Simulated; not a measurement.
**Simulated STM of Ru(0001)-(2x1)-Ce surface alloy**

Aim: Tersoff-Hamann images and vacuum spectra of Ru(0001)-(2x1)-Ce surface alloy.

Main program and level: unnamed code; plane-wave DFT, PBE-D3(BJ), built-in PAW, in the first sound run; inputs show where later runs differ.

### Step 1. Starting point

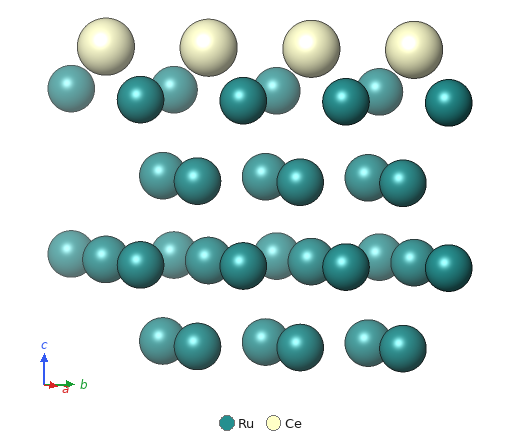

The cell as given, from the side, with the c axis up (ruthenium teal, cerium light yellow). 1×3×1 cells are drawn. Some periodic images of atoms are drawn too.

The cell holds 8 atoms: 7 Ru and 1 Ce. Cell: a = 5.400 Å, b = 2.700 Å, c = 24.643 Å, α = 90.0°, β = 90.0°, γ = 60.0°. Vacuum lies along c.

### Step 2. Relaxing the slab

The structure is relaxed first, because levels and dipoles at a surface follow the positions of the outer atoms.

input.yaml reads:

```yaml
crystal:
  lattice:
    - [5.4, 0.0, 0.0]
    - [1.35, 2.3382685902, 0.0]
    - [0.0, 0.0, 24.6432]
  atoms:
    - { symbol: Ru, position: [0.33333333, 0.66666667, 0.3449227373] }
    - { symbol: Ru, position: [0.83333333, 0.66666667, 0.3449227373] }
    - { symbol: Ru, position: [0.0, 0.0, 0.4316971822] }
    - { symbol: Ru, position: [0.5, 0.0, 0.4316971822] }
    - { symbol: Ru, position: [0.33333333, 0.66666667, 0.5184716271] }
    - { symbol: Ru, position: [0.83333333, 0.66666667, 0.5184716271] }
    - { symbol: Ru, position: [0.0, 0.0, 0.6052460719] }
    - { symbol: Ce, position: [0.5, 0.0, 0.6550772627] }
kpoints:
  mp_grid: { grid: [6, 12, 1] }
hamiltonian:
  xc: pbe
  dispersion: d3bj
scf:
  occupations: { method: fermi_dirac, width: 0.1 }
  convergence: { dr2_threshold: 1.0e-08 }
efield:
  axis: 3
  dipole_correction: true
  ramp_position: 0.97
  ramp_width: 0.06
relax:
  f_tol: 0.015
  max_steps: 90
  constraints: [{ sites: [0, 1, 2, 3] }]
output:
  write_potential: true
  write_density: true
  volumetric_format: npy
```

The run is started by

```bash
$ dft run input.yaml --threads 4 --pin off --max-ram 6144MiB --backend cpu --events-out ev --progress --plain --runs-dir out
```

Numbers of over 12 decimals in the logs are rounded to 6 here.

Output:

```text
Engine: dft, x86_64-unknown-linux-gnu
Pseudopotentials: kind: paw
Pseudopotential: Ru, paw, valence charge 16, recommended cutoff 420 eV (normal), Ru.paw
Pseudopotential: Ce, paw, valence charge 12, recommended cutoff 420 eV (normal), Ce.paw
Functional definition: PBE
  parameter kappa = 0.804
  parameter beta = 0.066725
  exchange = pbe_x(kappa = kappa, mu = beta*pi^2/3)
  correlation = pbe_c(beta = beta)
Crystal: 8 atoms, lattice volume = 311.161 Å³
Basis set: ecut = 420 eV, 6073 PW (Γ), exchange–correlation on 80×40×360 points (8 copies of the dense FFT grid, shifted against one another)
Bands: 75, of which v1, the nominal top of the filled ones, is band 62 counted from 1 (61 counted from 0)
Symmetry: 2 space group operations
Space group: Pm (ITA 6), of the structure as read, at distance tolerance 6.8e-5 Å
k-points: 25 of 72 (time reversal used)
Non-local potential: Ru, projectors of the file, l = 0: 3, l = 1: 2, l = 2: 2, l = 3: 1
Non-local potential: Ce, projectors of the file, l = 0: 3, l = 1: 2, l = 2: 2, l = 3: 3
PAW form: soft (Blöchl's): semilocal exchange-correlation on the pseudo side does not see the compensation charge
PAW one-centre angular grid: Ru, 590 points (default); XC on 64 Gauss nodes
PAW one-centre angular grid: Ce, 590 points (default); XC on 64 Gauss nodes
Initial density: superposition of atomic densities (neutral atoms: chi_scale 0, normalization atom), corrected by the library's trained network
Initial wavefunctions: pseudopotential atomic-orbital guess
Functional: x = pbe(κ = 0.804, μ = 0.219515), c = pbe(β = 0.066725)
SCF iter   1: F=—  HF=-47726.649166 eV  |F-HF|=—  |Δ(HF+E_count)|=         —  Δρ=3.31e-2  dr2=1.69e1  ethr=1.77e-3  p=0.189 e·Å  D=1.10e-1 V/Å  ΔV_dip=-2.71 eV  dr2_dipole=6.29e0  V_vac-E_F(+/−)=2.18/4.89 eV  ⟨swp⟩=8.0  Hψ=8290  notcnv=0
efield: sawtooth ramp at fractional position 0.9700 (set: `efield.ramp_position`, or a place that a band, a saddle search or an elastic batch's reference lends), width 0.0600; the density the first Hamiltonian is built on has a dipole p = 0.189 e·Å; the dipole correction subtracts the counter field D = 1.10e-1 V/Å, which shifts the + side's vacuum level by -2.71 eV against the − side's; the planar-averaged density in the ramp window peaks in size at 5.8e-5 e/Å³
preconditioner: auto → LDOS  [metal: Δε(μ)=0.009 eV  Ē_g=4.755 eV  σ=0.100 eV  W_gap=0.02  n_scr=50 (ndim 8)  ℏωp=17.1 eV  f_vac=0.551  D(μ)=14.00/eV (n_scr^D=128)  β→1.0]
SCF iter   2: F=—  HF=-47726.529787 eV  |F-HF|=—  |Δ(HF+E_count)|=   1.19e-1  Δρ=7.41e-3  dr2=2.86e-1  ethr=1.77e-3  p=0.180 e·Å  D=1.04e-1 V/Å  ΔV_dip=-2.57 eV  dr2_dipole=3.20e-6  V_vac-E_F(+/−)=2.42/5.00 eV  ⟨swp⟩=2.2  Hψ=2697  notcnv=0
SCF iter   3: F=—  HF=-47726.515929 eV  |F-HF|=—  |Δ(HF+E_count)|=   1.39e-2  Δρ=4.05e-3  dr2=1.61e-1  ethr=2.31e-4  p=0.186 e·Å  D=1.08e-1 V/Å  ΔV_dip=-2.66 eV  dr2_dipole=4.93e-2  V_vac-E_F(+/−)=2.39/5.05 eV  ⟨swp⟩=3.1  Hψ=3257  notcnv=0
SCF iter   4: F=—  HF=-47726.500155 eV  |F-HF|=—  |Δ(HF+E_count)|=   1.58e-2  Δρ=9.59e-4  dr2=3.14e-3  ethr=1.30e-4  p=0.182 e·Å  D=1.06e-1 V/Å  ΔV_dip=-2.61 eV  dr2_dipole=4.17e-4  V_vac-E_F(+/−)=2.44/5.05 eV  ⟨swp⟩=2.1  Hψ=3109  notcnv=0
SCF iter   5: F=—  HF=-47726.500197 eV  |F-HF|=—  |Δ(HF+E_count)|=   4.20e-5  Δρ=2.69e-4  dr2=1.37e-4  ethr=2.53e-6  p=0.182 e·Å  D=1.06e-1 V/Å  ΔV_dip=-2.62 eV  dr2_dipole=1.58e-6  V_vac-E_F(+/−)=2.44/5.06 eV  ⟨swp⟩=2.8  Hψ=3652  notcnv=0
SCF iter   6: F=—  HF=-47726.500486 eV  |F-HF|=—  |Δ(HF+E_count)|=   2.88e-4  Δρ=1.29e-4  dr2=6.90e-5  ethr=1.11e-7  p=0.183 e·Å  D=1.06e-1 V/Å  ΔV_dip=-2.62 eV  dr2_dipole=2.05e-5  V_vac-E_F(+/−)=2.44/5.06 eV  ⟨swp⟩=2.3  Hψ=3207  notcnv=0
SCF iter   7: F=—  HF=-47726.500548 eV  |F-HF|=—  |Δ(HF+E_count)|=   6.23e-5  Δρ=4.88e-5  dr2=4.25e-5  ethr=5.56e-8  p=0.183 e·Å  D=1.07e-1 V/Å  ΔV_dip=-2.62 eV  dr2_dipole=2.29e-5  V_vac-E_F(+/−)=2.44/5.07 eV  ⟨swp⟩=2.0  Hψ=2978  notcnv=0
SCF iter   8: F=—  HF=-47726.500544 eV  |F-HF|=—  |Δ(HF+E_count)|=   4.19e-6  Δρ=2.67e-5  dr2=4.27e-6  ethr=3.43e-8  p=0.183 e·Å  D=1.07e-1 V/Å  ΔV_dip=-2.63 eV  dr2_dipole=1.92e-6  V_vac-E_F(+/−)=2.44/5.07 eV  ⟨swp⟩=2.0  Hψ=2144  notcnv=0
SCF iter   9: F=—  HF=-47726.500538 eV  |F-HF|=—  |Δ(HF+E_count)|=   6.17e-6  Δρ=7.84e-6  dr2=2.35e-7  ethr=3.44e-9  p=0.184 e·Å  D=1.07e-1 V/Å  ΔV_dip=-2.63 eV  dr2_dipole=4.71e-8  V_vac-E_F(+/−)=2.44/5.07 eV  ⟨swp⟩=2.1  Hψ=3098  notcnv=0
SCF iter  10: F=—  HF=-47726.500538 eV  |F-HF|=—  |Δ(HF+E_count)|=   2.66e-7  Δρ=3.65e-6  dr2=5.69e-8  ethr=1.89e-10  p=0.184 e·Å  D=1.07e-1 V/Å  ΔV_dip=-2.63 eV  dr2_dipole=4.19e-9  V_vac-E_F(+/−)=2.44/5.07 eV  ⟨swp⟩=2.2  Hψ=2987  notcnv=0
SCF iter  11: F=—  HF=-47726.500538 eV  |F-HF|=—  |Δ(HF+E_count)|=   5.72e-8  Δρ=1.70e-6  dr2=3.40e-8  ethr=4.59e-11  p=0.184 e·Å  D=1.07e-1 V/Å  ΔV_dip=-2.63 eV  dr2_dipole=5.95e-9  V_vac-E_F(+/−)=2.44/5.07 eV  ⟨swp⟩=2.7  Hψ=3513  notcnv=0
SCF iter  12: F=-47726.500538 eV  HF=-47726.500538 eV  |F-HF|=3.43e-9  |Δ(HF+E_count)|=   1.12e-8  Δρ=7.55e-7  dr2=3.51e-9  ethr=8.06e-12  p=0.184 e·Å  D=1.07e-1 V/Å  ΔV_dip=-2.63 eV  dr2_dipole=8.77e-12  V_vac-E_F(+/−)=2.44/5.07 eV  ⟨swp⟩=8.4  Hψ=14823  notcnv=0
SCF 1 converged in 12 iterations: F = -47726.500538 eV  dr2 = 3.51e-9
  greatest PAW one-centre occupation: 0.999 electrons in one spin orbital (limit 2), on the Ru atom at site 6 (counted from 0), in its partial waves of l = 0
relax step   1: F+E_penalty+E_count = -47726.50053792 eV  Δ(F+E_penalty+E_count) = +0.000e0 eV  max|allowed force component| = 1.317e0 eV/Å  Δτ_max = 0.0000 Å  (12 SCF iters, accepted)
Initial density: handed on by an earlier stage of this run
Initial wavefunctions: those handed on with the density
iter 1 solved again at ethr=1.57e-3 eV; its pass at ethr=3.10e-3 eV (dr2=1.94e0 eV) is discarded
SCF iter   1: F=—  HF=-47726.863822 eV  |F-HF|=—  |Δ(HF+E_count)|=         —  Δρ=1.16e-2  dr2=1.98e0  ethr=1.57e-3  p=0.184 e·Å  D=1.07e-1 V/Å  ΔV_dip=-2.63 eV  dr2_dipole=8.11e-3  V_vac-E_F(+/−)=2.47/5.10 eV  ⟨swp⟩=1.0  Hψ=7056  notcnv=0
efield: sawtooth ramp at fractional position 0.9700 (set: `efield.ramp_position`, or a place that a band, a saddle search or an elastic batch's reference lends), width 0.0600; the density the first Hamiltonian is built on has a dipole p = 0.184 e·Å; the dipole correction subtracts the counter field D = 1.07e-1 V/Å, which shifts the + side's vacuum level by -2.63 eV against the − side's; the planar-averaged density in the ramp window peaks in size at 2.8e-6 e/Å³
[...]
SCF 3 converged in 11 iterations: F = -47726.915567 eV  dr2 = 7.59e-9
relax step   3: F+E_penalty+E_count = -47726.91556692 eV  Δ(F+E_penalty+E_count) = -1.710e-1 eV  max|allowed force component| = 6.550e-1 eV/Å  Δτ_max = 0.1950 Å  (11 SCF iters, accepted)
[...]
relax step   4: F+E_penalty+E_count = -47726.99961537 eV  Δ(F+E_penalty+E_count) = -8.405e-2 eV  max|allowed force component| = 1.611e-1 eV/Å  Δτ_max = 0.2000 Å  (12 SCF iters, accepted)
[...]
relax step   5: F+E_penalty+E_count = -47726.99738265 eV  Δ(F+E_penalty+E_count) = +2.233e-3 eV  max|allowed force component| = 1.836e-1 eV/Å  Δτ_max = 0.0746 Å  (10 SCF iters, rejected (line search))
[...]
relax step   6: F+E_penalty+E_count = -47727.00495055 eV  Δ(F+E_penalty+E_count) = -5.335e-3 eV  max|allowed force component| = 5.448e-2 eV/Å  Δτ_max = 0.0373 Å  (9 SCF iters, accepted)
SCF iter   1: F=—  HF=-47727.006795 eV  |F-HF|=—  |Δ(HF+E_count)|=         —  Δρ=9.91e-4  dr2=1.07e-2  ethr=2.08e-5  p=0.146 e·Å  D=8.46e-2 V/Å  ΔV_dip=-2.09 eV  dr2_dipole=5.65e-4  V_vac-E_F(+/−)=3.02/5.11 eV  ⟨swp⟩=2.4  Hψ=3526  notcnv=0
efield: sawtooth ramp at fractional position 0.9700 (set: `efield.ramp_position`, or a place that a band, a saddle search or an elastic batch's reference lends), width 0.0600; the density the first Hamiltonian is built on has a dipole p = 0.146 e·Å; the dipole correction subtracts the counter field D = 8.46e-2 V/Å, which shifts the + side's vacuum level by -2.09 eV against the − side's; the planar-averaged density in the ramp window peaks in size at 2.0e-6 e/Å³
preconditioner: auto → LDOS  [metal: Δε(μ)=0.023 eV  Ē_g=5.047 eV  σ=0.100 eV  W_gap=0.06  n_scr=50 (ndim 8)  ℏωp=17.1 eV  f_vac=0.569  D(μ)=10.18/eV (n_scr^D=58)  β→1.0]
SCF iter   2: F=—  HF=-47727.006870 eV  |F-HF|=—  |Δ(HF+E_count)|=   7.55e-5  Δρ=9.93e-4  dr2=8.42e-3  ethr=8.66e-6  p=0.145 e·Å  D=8.45e-2 V/Å  ΔV_dip=-2.08 eV  dr2_dipole=2.18e-5  V_vac-E_F(+/−)=3.03/5.11 eV  ⟨swp⟩=2.4  Hψ=3139  notcnv=0
SCF iter   3: F=—  HF=-47727.005692 eV  |F-HF|=—  |Δ(HF+E_count)|=   1.18e-3  Δρ=1.64e-4  dr2=8.56e-5  ethr=6.79e-6  p=0.145 e·Å  D=8.41e-2 V/Å  ΔV_dip=-2.07 eV  dr2_dipole=7.43e-6  V_vac-E_F(+/−)=3.03/5.11 eV  ⟨swp⟩=2.0  Hψ=2743  notcnv=0
SCF iter   4: F=—  HF=-47727.005707 eV  |F-HF|=—  |Δ(HF+E_count)|=   1.46e-5  Δρ=6.99e-5  dr2=2.50e-5  ethr=6.90e-8  p=0.144 e·Å  D=8.39e-2 V/Å  ΔV_dip=-2.07 eV  dr2_dipole=2.98e-6  V_vac-E_F(+/−)=3.04/5.11 eV  ⟨swp⟩=3.0  Hψ=4139  notcnv=0
SCF iter   5: F=—  HF=-47727.005715 eV  |F-HF|=—  |Δ(HF+E_count)|=   7.86e-6  Δρ=2.69e-5  dr2=3.95e-6  ethr=2.02e-8  p=0.144 e·Å  D=8.38e-2 V/Å  ΔV_dip=-2.06 eV  dr2_dipole=1.78e-7  V_vac-E_F(+/−)=3.04/5.11 eV  ⟨swp⟩=2.0  Hψ=2805  notcnv=0
SCF iter   6: F=—  HF=-47727.005699 eV  |F-HF|=—  |Δ(HF+E_count)|=   1.60e-5  Δρ=1.44e-5  dr2=1.90e-6  ethr=3.18e-9  p=0.144 e·Å  D=8.37e-2 V/Å  ΔV_dip=-2.06 eV  dr2_dipole=3.49e-7  V_vac-E_F(+/−)=3.04/5.11 eV  ⟨swp⟩=3.2  Hψ=4235  notcnv=0
SCF iter   7: F=—  HF=-47727.005699 eV  |F-HF|=—  |Δ(HF+E_count)|=   4.46e-7  Δρ=8.24e-6  dr2=3.86e-7  ethr=1.53e-9  p=0.144 e·Å  D=8.37e-2 V/Å  ΔV_dip=-2.06 eV  dr2_dipole=4.89e-8  V_vac-E_F(+/−)=3.04/5.11 eV  ⟨swp⟩=2.3  Hψ=2755  notcnv=0
SCF iter   8: F=—  HF=-47727.005699 eV  |F-HF|=—  |Δ(HF+E_count)|=   2.81e-7  Δρ=3.63e-6  dr2=6.06e-8  ethr=3.12e-10  p=0.144 e·Å  D=8.37e-2 V/Å  ΔV_dip=-2.06 eV  dr2_dipole=2.89e-9  V_vac-E_F(+/−)=3.05/5.11 eV  ⟨swp⟩=2.1  Hψ=2944  notcnv=0
SCF iter   9: F=-47727.005699 eV  HF=-47727.005699 eV  |F-HF|=7.87e-9  |Δ(HF+E_count)|=   5.56e-8  Δρ=6.91e-7  dr2=2.20e-9  ethr=8.06e-12  p=0.144 e·Å  D=8.37e-2 V/Å  ΔV_dip=-2.06 eV  dr2_dipole=2.46e-10  V_vac-E_F(+/−)=3.05/5.11 eV  ⟨swp⟩=8.9  Hψ=16925  notcnv=0
SCF 7 converged in 9 iterations: F = -47727.005699 eV  dr2 = 2.20e-9
relax step   7: F+E_penalty+E_count = -47727.00569949 eV  Δ(F+E_penalty+E_count) = -7.489e-4 eV  max|allowed force component| = 9.347e-3 eV/Å  Δτ_max = 0.0182 Å  (9 SCF iters, accepted)
NSCF: frozen V_eff on 25 k-points
the band table was solved once a step of the walk had ended and its energy, with any forces and stress, was formed, with the checks that follow a solve (8299 applications of the Hamiltonian). They found nothing against the state; the energy, forces and stress were not computed again (output.eigenvalues in the input reference)
WARN: The input density's exchange-correlation potential varies sharply where the density is thin. Do not read a vacuum level from v_tot or v_xc, or from such a field of the output density. On a cell that repeats whose density bears no net charge and no dipole along the vacuum's axis use v_es (v_loc + v_h of the components); under efield.dipole_correction with no amplitude use v_es + v_field, which holds any external [...]
SCF converged after 9 iterations
Free energy (F): -47727.005699 eV
Harris-Foulkes:  -47727.005699 eV  (|F-HF|=7.87e-9)
Internal energy: -47726.662286 eV  (E = F + TS)
E sigma→0 (E₀):  -47726.833993 eV
Entropy (-TS):   -0.343413 eV (-42.927 meV/atom)
Fermi energy:    6.110804 eV
Dipole field:    D = 0.083671 V/Å  (p = 0.143879 e·Å, saw-weighted, corrected)
Work function:   Φ+ = 3.0450 eV   Φ− = 5.1069 eV
Levels:          The Fermi level and band energies are counted from a zero that moves with the ramp; work functions are not
--- Per-component energies (eV) ---
  E_band       = -2404.172464
  E_kinetic    = 3978.577967
  E_local      = -202872.541481  (includes V_loc(G=0)·N_el)
  E_nonlocal   = 2366.321265
  E_hartree    = 98779.193417
  E_xc         = -1556.412748
  E_vxc        = -1921.493824  (∫ρ·V_xc dr)
  E_paw        = -29706.560088  (= ΣΔE_a)
  E_vpaw       = -1520.395596  (= ΣTr[D̂ρ^β])
  E_aug_tail   = -0.001347  (compensation charges beyond the density's cutoff)
  E_efield     = 0.006019  (sawtooth field / dipole correction)
  E_vefield    = 6.975444  (∫n·V_field dr)
  E_ewald      = 81288.539188
  E_disp       = -3.784479  (pairwise vdW)
  E_smearing   = -0.343413  (= −TS)
  E_closure    = 0.000000  (closes the sum)
  Σ components = -47727.005699   (vs F -47727.005699, Δ=0.00e0)
--- Forces (eV/Å), atoms counted from 1 ---
  atom   1  Ru    -0.01194055     0.00689388     0.59377840
  atom   2  Ru     0.00754511    -0.00435617     0.87708534
  atom   3  Ru    -0.02777517     0.01603600    -0.90573793
  atom   4  Ru     0.03544416    -0.02046370    -0.56523806
  atom   5  Ru     0.00459815    -0.00265474    -0.00272260
  atom   6  Ru    -0.00934716     0.00539659    -0.00647853
  atom   7  Ru    -0.00092331     0.00053307     0.00806869
  atom   8  Ce     0.00240370    -0.00138778     0.00122906
  max |Σ_I F_I| component: 1.56e-5 eV/Å
--- Band table (eV; the first three rows and the last of 25) ---
  k-point 0: bands = [... 58 lower, 5.4925, 5.5714, 5.9419, 6.2500, 6.3055, 6.4056, 6.4482, 6.7129, ... 9 higher]
  k-point 1: bands = [... 58 lower, 5.3669, 5.5075, 5.6326, 5.9142, 6.0981, 6.3687, 6.4310, 6.4911, ... 9 higher]
  k-point 2: bands = [... 58 lower, 5.0407, 5.1228, 5.3123, 5.5168, 5.7161, 6.1949, 6.4190, 6.4400, ... 9 higher]
  k-point 24: bands = [... 58 lower, 5.6098, 5.8007, 5.8325, 6.0653, 6.3055, 6.3730, 6.7028, 6.7636, ... 9 higher]
--- Relaxed structure (7 steps of the walk, 6 accepted, 0 SCFs on fresh bases) ---
  F+E_penalty+E_count = -47727.00569949 eV   max|allowed force component| = 9.347e-3 eV/Å
  atoms:
    - { symbol: Ru, position: [0.333333, 0.666667, 0.344923] }
    - { symbol: Ru, position: [0.833333, 0.666667, 0.344923] }
    - { symbol: Ru, position: [0.0, 0.0, 0.431697] }
    - { symbol: Ru, position: [0.500000, 0.0, 0.431697] }
    - { symbol: Ru, position: [0.337590, 0.662410, 0.517136] }
    - { symbol: Ru, position: [0.834649, 0.665351, 0.516844] }
    - { symbol: Ru, position: [-0.012823, 0.012823, 0.604689] }
    - { symbol: Ce, position: [0.489484, 0.010516, 0.629360] }
```

It took 34 s on 4 threads of AMD EPYC 9R45, shared host; peak memory 1.1 GiB; 2.2 min of CPU time.

This run has no spin polarisation, although Ce can carry a moment.

Step by step:

```tsv
step	energy less that of the first step (eV)	largest force component (eV/Å)
1	0.0000	1.3168
2	-0.2441	1.0579
3	-0.4150	0.6550
4	-0.4991	0.1611
5	-0.4968	0.1836
6	-0.5044	0.0545
7	-0.5052	0.0093
```

Relaxation step 5 was tried and not accepted.

Forces are held to the 2 operations that the run works with; a distortion that breaks them can't arise in this run.

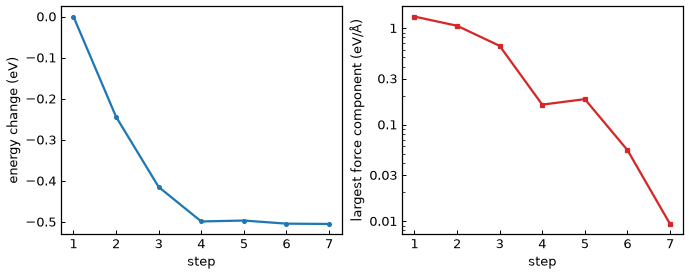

Energy and largest force along the relaxation.

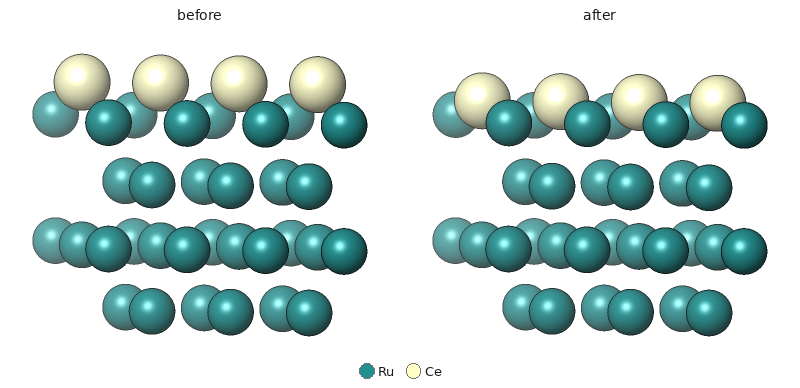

Before and after, at one scale.

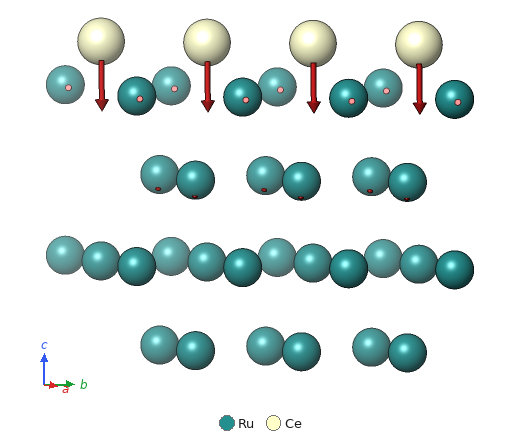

Displacements in the relaxation, exaggerated; the longest in the cell stands for 0.64 Å. 1×3×1 cells are drawn. Some periodic images of atoms are drawn too.

The atoms that moved most (Å):

```tsv
atom	dx	dy	dz	length
Ce8	-0.043	0.025	-0.634	0.636
Ru7	-0.052	0.030	-0.014	0.062
Ru6	0.005	-0.003	-0.040	0.041
Ru5	0.017	-0.010	-0.033	0.038
```

This step gave:

```
energy at zero smearing        : -47726.8340 eV
work function, upper face      : 3.045 eV
work function, lower face      : 5.107 eV
dipole along the normal        : 0.1439 e·Å
step between the vacuum levels : -2.062 eV
```

The relaxation took 7 steps and lowered the energy by 0.51 eV; the largest force on the free atoms ends at 0.0093 eV/Å.

The work function of the upper face is 3.05 eV.

[end of part 1 of 3]

[Logs are printed without paths, hosts, clocks, repeated set-up lines and the standing remarks that a program may print on its own settings, such as how far it seeks lower states.]

[Hosts, paths, dates, database ids (printed as entryN), source tags and the programs' standing remarks are cut or masked in the printed files.]
